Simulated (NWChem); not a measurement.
# Single-point calculation, with input and output: CHP (part 1 of 3)

The run: single-point calculation of CHP (methylidynephosphane). Method and program: CASSCF/6-311G*, RHF (NWChem 7.3.0).

The geometry comes from this level: GFN2-xTB.

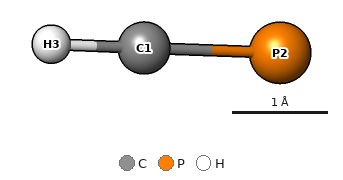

Fig. 1: The input geometry (ball-and-stick view, seen at a tilt; atoms are numbered from 1 in the order of the input). Bond lengths as drawn: C–H 1.06 Å and C–P 1.55 Å.

The input:
```
start mymol
title "CHP"
memory stack 880 mb heap 220 mb global 1100 mb

geometry units angstrom noautosym nocenter noautoz
   C     -0.137100     0.059840    -0.066440
   P      1.149220    -0.512680     0.574210
   H     -1.012120     0.452840    -0.507770
end

basis spherical bse
   C library 6-311G*
   P library 6-311G*
   H library 6-311G*
end

scf
   maxiter 60
end

mcscf
   active 4
   actelec 4
   multiplicity 1
   maxiter 50
end

task mcscf energy
```

Launched with:
```bash
nwchem mymol.nw > mymol.out
```

Log:
```
Northwest Computational Chemistry Package (NWChem) 7.3.0
             --------------------------------------------------------

           Job information
           ---------------

    nwchem branch   = 7.3.0
    use scalapack   = T
    input           = mymol.nw
    prefix          = mymol.
    data base       = ./mymol.db
    status          = startup
    nproc           =        1

           Memory information
           ------------------

    heap     =     28835834 doubles =      220.0 Mbytes
    stack    =    115343359 doubles =      880.0 Mbytes
    global   =    144179200 doubles =     1100.0 Mbytes (distinct from heap & stack)
    total    =    288358393 doubles =     2200.0 Mbytes
    verify   = yes
    hardfail = no

           Directory information
           ---------------------

  0 permanent = .
  0 scratch   = .

                                NWChem Input Module
                                -------------------

                                        CHP
                                        ---

 Scaling coordinates for geometry "geometry" by  1.889725989
 (inverse scale =  0.529177249)

                             Geometry "geometry" -> ""
                             -------------------------

 Output coordinates in angstroms (scale by  1.889725989 to convert to a.u.)

  No.       Tag          Charge          X              Y              Z
 ---- ---------------- ---------- -------------- -------------- --------------
    1 C                    6.0000    -0.13710000     0.05984000    -0.06644000
    2 P                   15.0000     1.14922000    -0.51268000     0.57421000
    3 H                    1.0000    -1.01212000     0.45284000    -0.50777000

      Atomic Mass
      -----------

      C                 12.000000
      P                 30.973760
      H                  1.007825

 Effective nuclear repulsion energy (a.u.)      36.8451943063

            Nuclear Dipole moment (a.u.)
            ----------------------------
        X                 Y               Z
 ---------------- ---------------- ----------------
    29.1085454432   -12.9981400618    14.5636268652

            XYZ format geometry
            -------------------
     3
 geometry
 C                    -0.13710000     0.05984000    -0.06644000
 P                     1.14922000    -0.51268000     0.57421000
 H                    -1.01212000     0.45284000    -0.50777000

 ==============================================================================
                                internuclear distances
 ------------------------------------------------------------------------------
       center one      |      center two      | atomic units |  angstroms
 ------------------------------------------------------------------------------
    2 P                |   1 C                |     2.92318  |     1.54688
    3 H                |   1 C                |     1.99532  |     1.05588
 ------------------------------------------------------------------------------
                         number of included internuclear distances:          2
 ==============================================================================

 ==============================================================================
                                 internuclear angles
 ------------------------------------------------------------------------------
        center 1       |       center 2       |       center 3       |  degrees
 ------------------------------------------------------------------------------
    2 P                |   1 C                |   3 H                |   179.70
 ------------------------------------------------------------------------------
                            number of included internuclear angles:          1
 ==============================================================================

                      Basis "ao basis" -> "" (spherical)
                      -----
  [basis functions not shown]

 Summary of "ao basis" -> "" (spherical)
 ------------------------------------------------------------------------------
       Tag                 Description            Shells   Functions and Types
 ---------------- ------------------------------  ------  ---------------------
 C                          6-311G*                  8       18   4s3p1d
 P                          6-311G*                 12       26   6s5p1d
 H                          6-311G*                  3        3   3s

                            NWChem Direct MCSCF Module
                            --------------------------

                                        CHP

     -----------------------------------
       Basis functions:             47
       Inactive shells:              9
       Active shells:                4
       Active electrons:             4
       Symmetry:                    a
       Multiplicity:                 1
       Orbital rotations:          478
     -----------------------------------

     -----------------------------------
       E2 extrapolation:             F
       Conjugacy:                    T
       Micro CI relax:               T
       Canonical orbitals:           T
       Maximum iterations:          50
       Converge threshold:    1.00E-04
       Conjugacy resets:            20
       Initial levelshift:        0.10
     -----------------------------------

      Superposition of Atomic Density Guess
      -------------------------------------

 Sum of atomic energies:        -378.81736834

      Non-variational initial energy
      ------------------------------

 Total energy =    -379.313548
 1-e energy   =    -594.956332
 2-e energy   =     178.797590
 HOMO         =      -0.332837
 LUMO         =      -0.026750

   input molecular orbitals = atomic
  output molecular orbtials = ./mymol.movecs

       No. of determinants:            36

  Starting Orbital Energies
   -80.005227   -11.441272    -7.560748    -5.447385    -5.437886    -5.437886
    -1.252277    -0.741251    -0.405235    -0.332838    -0.332837    -0.026750
    -0.026747     0.112349     0.181138     0.268367     0.268367     0.341423
     0.412591     0.596801     0.596805     0.656178     0.786660     0.870956
     0.871005     0.875630     0.875630     0.905017     1.309297     1.517992
     1.517992     1.692570     1.692574     1.775078     1.775098     1.816131
     2.049109     2.934852     2.934861     3.145459     3.481884     7.332476
    14.669928    14.669930    14.993725    24.415005   165.941395

  Orbital Symmetry Irreps
a    a    a    a    a    a    a    a    a    a    a    a    a    a    a
a    a    a    a    a    a    a    a    a    a    a    a    a    a    a
a    a    a    a    a    a    a    a    a    a    a    a    a    a    a
a    a

          %%%%% MacroIteration   1 %%%%%

          Number of sigma calls:        7
                       o<<<<< (aa):             0.00
                       o<<<<< (bb):             0.00
                       o<<<<< (ab):             0.00
                       o<<<<< (total)           0.00
                       o<<<<< (aa) ff           0.00
                       o<<<<< (aa) gop          0.00
                       o<<<<< (aa) dot          0.00
                       o<<<<< (ab) str          0.00
                       o<<<<< (ab) gath         0.00
                       o<<<<< (ab) dotab        0.00
                       o<<<<< (ab) scat         0.00
                       o<<<<< (ab) sync         0.00
                       o<<<<< Density           0.00
                       o<<<<< Density one       0.00
                       o<<<<< Density two       0.00
                       o<<<<< Density ab        0.00
                       o<<<<< Spin adapt        0.00
                       o<<<<< Symm adapt        0.00

                       o<<<<< (ab) max sync:      0.00

           >>>| Valence CI:             -3.828464709564
           >>>| MCSCF energy:         -379.176177713504
           >>>| Gradient norm:          0.355337976D+00

                              ----- Line search ------

        step       energy         lsg     num-lsg   num-lsh   lsrat    time
      ------- ---------------- --------- --------- --------- ------- --------
       0.0000    -379.17617771 -4.20D-02  0.00D+00  0.00D+00 0.0D+00      0.7

          Number of sigma calls:        7
                       o<<<<< (aa):             0.00
                       o<<<<< (bb):             0.00
                       o<<<<< (ab):             0.00
                       o<<<<< (total)           0.00
                       o<<<<< (aa) ff           0.00
                       o<<<<< (aa) gop          0.00
                       o<<<<< (aa) dot          0.00
                       o<<<<< (ab) str          0.00
                       o<<<<< (ab) gath         0.00
                       o<<<<< (ab) dotab        0.00
                       o<<<<< (ab) scat         0.00
                       o<<<<< (ab) sync         0.00
                       o<<<<< Density           0.00
                       o<<<<< Density one       0.00
                       o<<<<< Density two       0.00
                       o<<<<< Density ab        0.00
                       o<<<<< Spin adapt        0.00
                       o<<<<< Symm adapt        0.00

                       o<<<<< (ab) max sync:      0.00
       1.0000    -379.20090778 -6.75D-03 -7.10D-03  3.53D-02 1.6D-01      0.8

          Number of sigma calls:        7
                       o<<<<< (aa):             0.00
                       o<<<<< (bb):             0.00
                       o<<<<< (ab):             0.00
                       o<<<<< (total)           0.00
                       o<<<<< (aa) ff           0.00
                       o<<<<< (aa) gop          0.00
                       o<<<<< (aa) dot          0.00
                       o<<<<< (ab) str          0.00
                       o<<<<< (ab) gath         0.00
                       o<<<<< (ab) dotab        0.00
                       o<<<<< (ab) scat         0.00
                       o<<<<< (ab) sync         0.00
                       o<<<<< Density           0.00
                       o<<<<< Density one       0.00
                       o<<<<< Density two       0.00
                       o<<<<< Density ab        0.00
                       o<<<<< Spin adapt        0.00
                       o<<<<< Symm adapt        0.00

                       o<<<<< (ab) max sync:      0.00
       1.1914    -379.20153172  2.23D-04  2.27D-04  3.64D-02 5.3D-03      0.9
     --- Orbitals canonicalized ---

          %%%%% MacroIteration   2 %%%%%

          Number of sigma calls:        7
                       o<<<<< (aa):             0.00
                       o<<<<< (bb):             0.00
                       o<<<<< (ab):             0.00
                       o<<<<< (total)           0.00
                       o<<<<< (aa) ff           0.00
                       o<<<<< (aa) gop          0.00
                       o<<<<< (aa) dot          0.00
                       o<<<<< (ab) str          0.00
                       o<<<<< (ab) gath         0.00
                       o<<<<< (ab) dotab        0.00
                       o<<<<< (ab) scat         0.00
                       o<<<<< (ab) sync         0.00
                       o<<<<< Density           0.00
                       o<<<<< Density one       0.00
                       o<<<<< Density two       0.00
                       o<<<<< Density ab        0.00
                       o<<<<< Spin adapt        0.00
                       o<<<<< Symm adapt        0.00

                       o<<<<< (ab) max sync:      0.00

           >>>| Valence CI:             -3.840060996743
           >>>| MCSCF energy:         -379.201531719980
           >>>| Gradient norm:          0.653109694D-01
     --- Warning:    2 Hessian diagonals < 0.05 ---
     --- Conjugacy reset ---

                              ----- Line search ------

        step       energy         lsg     num-lsg   num-lsh   lsrat    time
      ------- ---------------- --------- --------- --------- ------- --------
       0.0000    -379.20153172 -2.45D-03  0.00D+00  0.00D+00 0.0D+00      1.2

          Number of sigma calls:        7
                       o<<<<< (aa):             0.00
                       o<<<<< (bb):             0.00
                       o<<<<< (ab):             0.00
                       o<<<<< (total)           0.00
                       o<<<<< (aa) ff           0.00
                       o<<<<< (aa) gop          0.00
                       o<<<<< (aa) dot          0.00
                       o<<<<< (ab) str          0.00
                       o<<<<< (ab) gath         0.00
                       o<<<<< (ab) dotab        0.00
                       o<<<<< (ab) scat         0.00
                       o<<<<< (ab) sync         0.00
                       o<<<<< Density           0.00
                       o<<<<< Density one       0.00
                       o<<<<< Density two       0.00
                       o<<<<< Density ab        0.00
                       o<<<<< Spin adapt        0.00
                       o<<<<< Symm adapt        0.00
```

Cost: the NWChem run behind this (3 atoms in its input) took 3.9 s on one thread of Intel Xeon 6975P-C (Granite Rapids). The host was shared with other jobs, which can slow a run.
